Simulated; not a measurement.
## Electronic structure of CH₅ClGeO in real space

The calculation's input:

```
crystal:
  periodic: [false, false, false]
  atoms:
    - {symbol: C, position_ang: [-0.741300, 0.631849, 1.031230]}
    - {symbol: O, position_ang: [-0.458000, -0.587413, 0.382009]}
    - {symbol: Ge, position_ang: [0.703019, -0.557931, -0.951242]}
    - {symbol: Cl, position_ang: [0.842713, -2.591071, -1.585911]}
    - {symbol: H, position_ang: [-1.466302, 0.426463, 1.821159]}
    - {symbol: H, position_ang: [0.151246, 1.072584, 1.494528]}
    - {symbol: H, position_ang: [-1.180746, 1.372618, 0.350303]}
    - {symbol: H, position_ang: [2.080047, -0.099812, -0.445574]}
    - {symbol: H, position_ang: [0.157724, 0.286413, -2.113601]}
basis:
  gaussian: {orbitals: def2-TZVPP}
hamiltonian: {xc: pbe0, dispersion: d4}
output: {orbitals: {seedname: orbitals}}
```

Launched as:

```sh
dft run in.yaml --threads 4 --pin off --events-out ev --progress --plain --max-ram 10444MiB
```

Geometry: PBE0-D4/def2-TZVP.

Method: RKS PBE0-D4/def2-TZVPP.

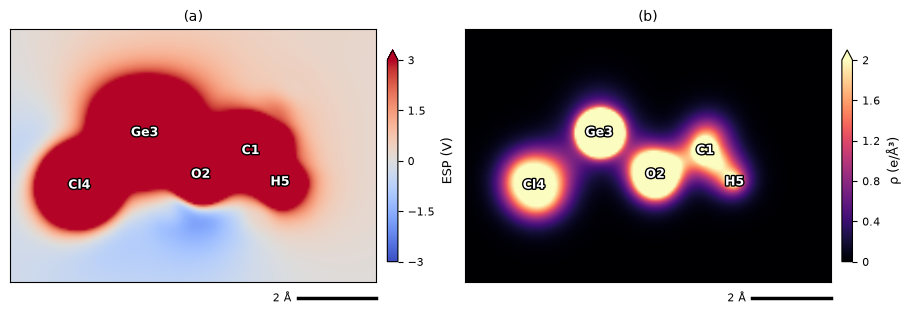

Figure 1. (a) molecular electrostatic potential; (b) total electron density on the plane of atoms C1, O2 and Ge3.

**Read the bonding off the picture.**

The plane passes through C, O, Ge, Cl and H nuclei.
C–O (1.41 Å): the density is about 2 e/Å³ at the midpoint, with its minimum of 1.8 e/Å³ about 0.5 Å from C.
Ge–O (1.77 Å): the density is about 1 e/Å³ at the midpoint.
Ge–Cl (2.13 Å): the density is about 0.8 e/Å³ at the midpoint.
C–H (1.09 Å): ρ is about 2.1 e/Å³ halfway.
In this plane, outside the dense part of the molecule, the potential is most negative (−1.7 V) near O2.

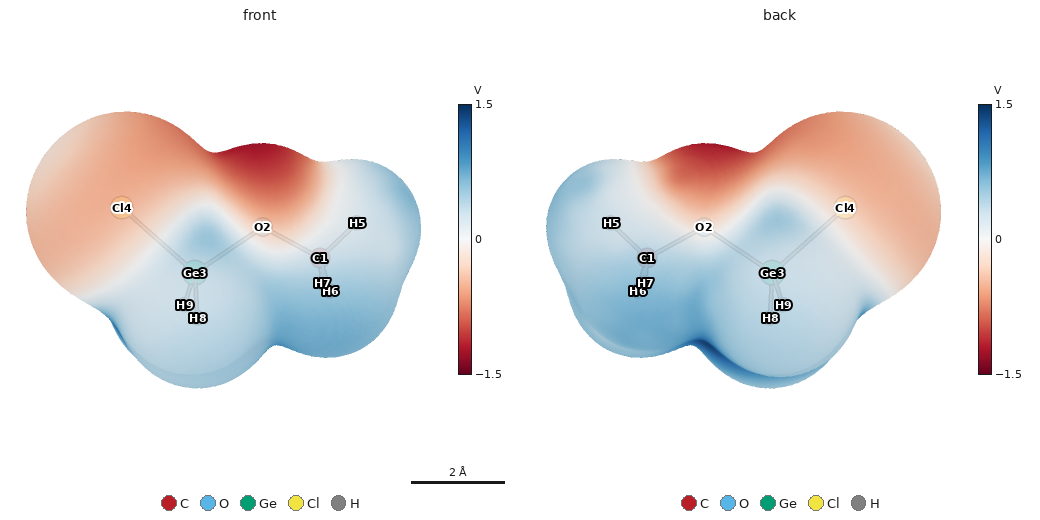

Figure 2. The molecular electrostatic potential painted on the density surface at 0.001 e/bohr³, seen from the front and from behind; the colour scale runs from red (negative) to blue (positive).

**Which sites attract a positive test charge, and which a negative one?**

A positive charge is drawn to the negative regions and a negative charge to the positive ones. The most negative region (about −1.2 V, or −28 kcal/mol for a unit charge) lies over O2, the most positive (about +1.3 V, or +30 kcal/mol for a unit charge) over Ge3. O2 is a likely acceptor of a hydrogen bond.

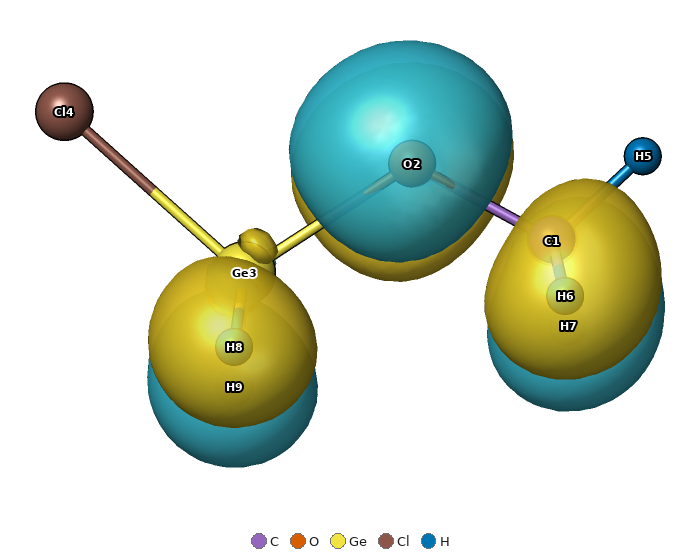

Figure 3. The HOMO at ±0.1 Å⁻³ᐟ² (yellow and cyan are the two phases), seen across its widest extent.

**Describe this orbital and give its energy.**

It lies mainly on O2 (about 55 %), C1 (about 10 %) and Ge3 (about 10 %). Its energy is −8.17 eV.

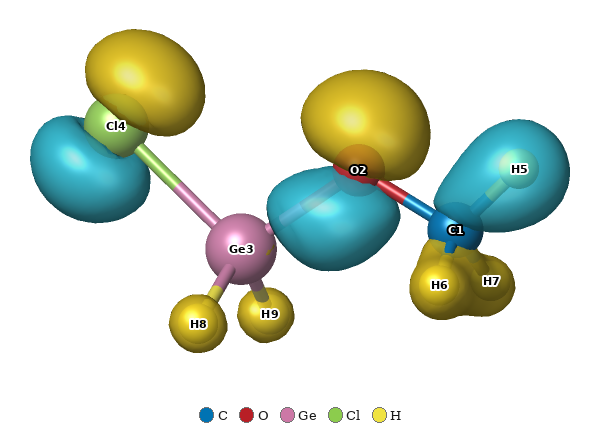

Figure 4. The HOMO−1 at ±0.15 Å⁻³ᐟ² (yellow and cyan are the two phases), seen at a tilt.

**Where does this orbital lie, and at what energy?**

By Hirshfeld shares it lies mainly on O2 (about 40 %), Cl4 (about 20 %), C1 (about 10 %), Ge3 (about 10 %) and H5 (about 5 %). Its energy is −8.91 eV.

The PBE0-D4/def2-TZVPP single point behind this (9 atoms in its input) took 2.2 s of wall time on 4 threads of AMD EPYC 7B13. The host was shared, and the program was a development build.
